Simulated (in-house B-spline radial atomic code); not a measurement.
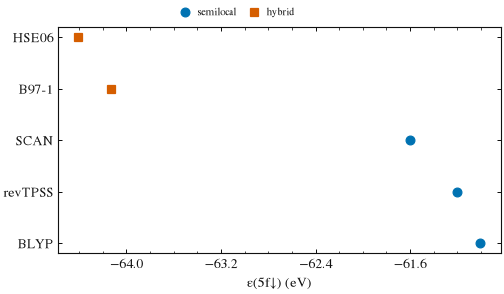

The hassium ion Hs²⁺; electrons: [Rn] 5f14 6d5 7s1 (high spin). All runs are scalar-relativistic, spin-polarised and spherical, computed with an in-house B-spline radial code (spin-free X2C). The plot shows the eigenvalue (eV) of the 5f down orbital by 5 methods.

> How much do the methods differ, and in which order?

The deepest is HSE06 (−64.41) and the shallowest BLYP (−61.01), a spread of 3.41 eV. In order (eV): HSE06 (−64.41), B97-1 (−64.13), SCAN (−61.60), revTPSS (−61.20), BLYP (−61.01). On the whole, exact exchange removes self-interaction and deepens occupied levels.

Time and hardware: 5 timed runs behind this took 0.52 to 2.1 s of wall time each (median 0.58 s), on one thread (processor not recorded).
